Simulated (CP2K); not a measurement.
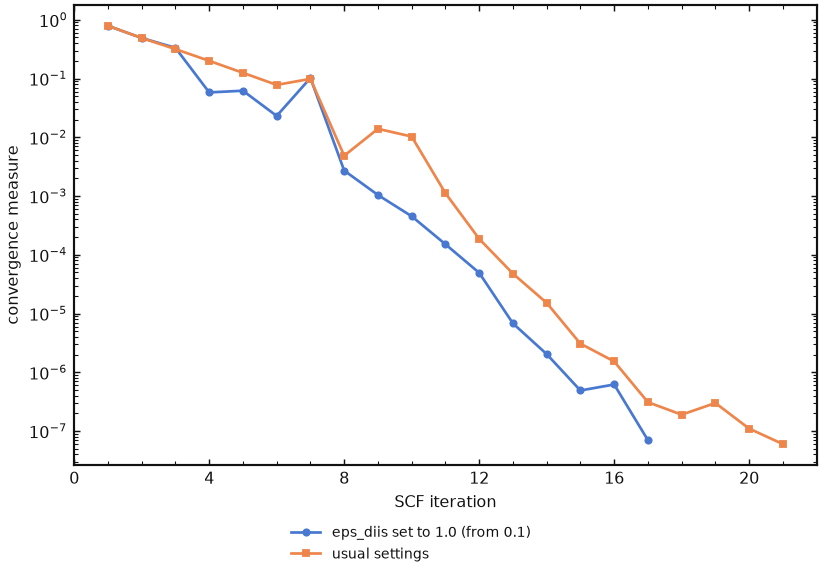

Two SCF runs that differ in one setting.
C₂H₂ClNO (SMILES N=C(Cl)C=O); RHF AM1 in CP2K.

Which runs converged, and in how many iterations?

Answer. “eps_diis set to 1.0 (from 0.1)” converged in 17 iterations. “usual settings” converged in 21 iterations. CP2K mixes the density linearly, with weight alpha, until the error falls below EPS_DIIS, and only then turns to DIIS. That happens at step 7 with the usual settings and at step 3 in the changed run. Both end at the same energy within 1 meV.

Run times: of two timed runs behind this (inputs of 7 atoms), the shorter took 0.45 s of wall time and the longer 0.48 s, on one thread of Arm Neoverse N1. The hosts were shared with other jobs, which can slow a run.
